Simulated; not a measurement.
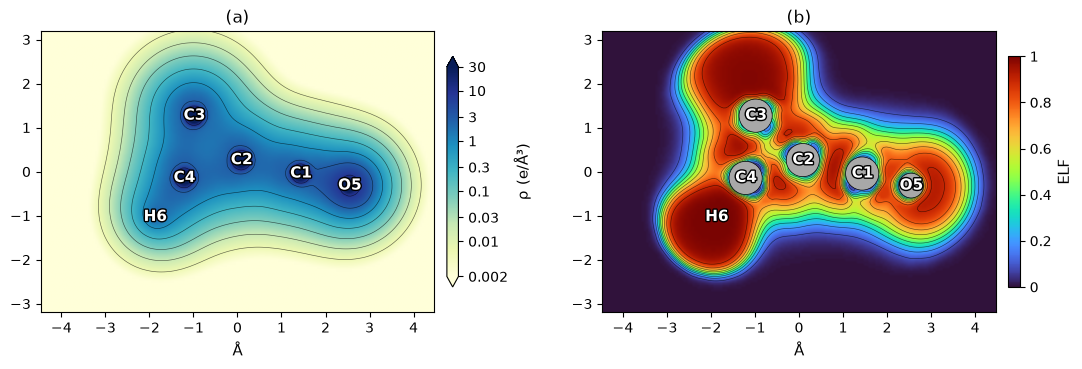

*C4HO (SMILES O=C=C1[C+]=C1) (charge +1). (a) total electron density; (b) electron localisation function on the molecular plane. Grey discs cover the atomic cores in the ELF map.*

Geometry: BLYP-D3(BJ)/def2-SVP.

Level of theory: isolated molecule in a Gaussian basis; Kohn-Sham density functional theory, functional PBE0.

```xyz
6

C     0.5103   -1.5313    1.9639
C     1.2112   -0.3891    1.6272
C     1.2177    1.0504    1.3179
C     2.3901    0.2278    1.3404
O    -0.0522   -2.4883    2.2427
H     3.4761    0.0690    1.2319
```

Question: Interpret the plot.

Answer: Atoms in the plane: C, O and H. C–O (1.14 Å): ρ at the midpoint is about 3.9 e/Å³; the ELF peaks at about 0.85 between the atoms; a multiple bond. C–C (1.36 Å): ρ at the midpoint is about 2.1 e/Å³; the ELF peaks at about 0.85 between the atoms (localised, covalent bonding). C–H (1.10 Å): ρ at the midpoint is about 2.1 e/Å³; the ELF climbs to about 1 towards the hydrogen, as it does in any bond to H: an ordinary covalent bond to hydrogen. C–C (1.43 Å): the density is about 1.9 e/Å³ at the midpoint; the ELF peaks at about 0.90 between the atoms, as expected for a covalent bond. C–C (1.47 Å): ρ at the midpoint is about 1.6 e/Å³; the ELF peaks at about 0.85 between the atoms; a covalent bond. The ELF also peaks beside O5 and C3, away from the bonds: lone-pair regions.

The run behind this (6 atoms in its input) took 4.8 s on 2 threads of Arm Neoverse V1. Launch command: `dft run input.yaml --threads 2 --pin off --max-ram 4350MiB --events-out events.jsonl --progress --plain --runs-dir runs`. The host was shared with other jobs. The program was a development build.
